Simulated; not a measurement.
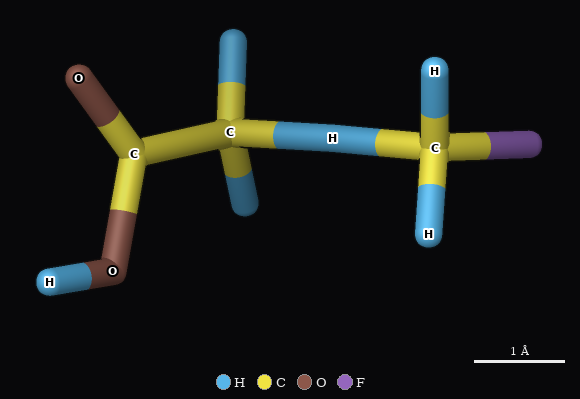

C$_{3}$H$_{6}$FO$_{2}$ (multiplicity 2), before the constrained relaxation. Style: stick. Shown from a free direction.

The reaction that was planned forms H1–C6 and breaks H1–C2 (atoms numbered from 1 in input order).

Theory: UKS PBE0-D4/def2-SVP.

The input:
```yaml
crystal:
  periodic: [false, false, false]
  atoms:
    - {symbol: H, position_ang: [0.622300, -0.442700, 0.033300]}
    - {symbol: C, position_ang: [0.539000, 0.863600, -0.453400]}
    - {symbol: C, position_ang: [-0.763700, 1.327500, 0.012500]}
    - {symbol: O, position_ang: [-0.977900, 1.922700, 1.043900]}
    - {symbol: O, position_ang: [-1.760800, 0.980500, -0.831900]}
    - {symbol: C, position_ang: [0.663700, -1.753800, 0.504400]}
    - {symbol: F, position_ang: [1.763400, -2.314500, -0.034000]}
    - {symbol: H, position_ang: [0.619200, 0.713000, -1.520000]}
    - {symbol: H, position_ang: [1.384400, 1.348400, 0.012600]}
    - {symbol: H, position_ang: [-2.609800, 1.286300, -0.478600]}
    - {symbol: H, position_ang: [0.753300, -1.696500, 1.584000]}
    - {symbol: H, position_ang: [-0.233000, -2.234500, 0.127200]}
basis:
  gaussian: {orbitals: def2-SVP}
magnetization: {spin_polarized: true, initial_magnetization: 1}
hamiltonian: {xc: pbe0, dispersion: d4}
relax: {f_tol: 0.08, max_steps: 120, escape_saddle: false, constraints: [{distance: [0, 5]}, {distance: [0, 1]}]}
```

Question: What does the optimiser find from here?

Answer: The optimiser took 4 steps. H11 moves most after the best rigid fit: 0.039 Å. Largest moves by element: H 0.039 Å, C 0.028 Å, F 0.023 Å, O 0.023 Å. Near-neighbour distances that change, for instance: C6–H12 1.085 → 1.101 Å, C2–H8 1.080 → 1.096 Å, C2–H9 1.080 → 1.095 Å, C2–C3 1.459 → 1.471 Å. Among the angles between lasting bonds that change: H1–C6–H11 106.8° → 103.7°, C3–O5–H10 109.7° → 106.7°, H1–C6–H12 105.9° → 103.4°.

Final geometry:

```xyz
12

H     0.6017   -0.4505    0.0345
C     0.5355    0.8574   -0.4505
C    -0.7794    1.3337    0.0049
O    -0.9940    1.9329    1.0309
O    -1.7667    0.9703   -0.8368
C     0.6849   -1.7653    0.4896
F     1.7734   -2.3278   -0.0503
H     0.6454    0.6926   -1.5282
H     1.3814    1.3413    0.0479
H    -2.5943    1.2944   -0.4516
H     0.7619   -1.6586    1.5828
H    -0.2498   -2.2205    0.1268
```

The PBE0-D4/def2-SVP run behind this (12 atoms in its input) needed 15 s (wall time) on one NVIDIA H100 GPU, with 2 threads (processor not recorded). The GPU was shared with other jobs. The program was a development build.
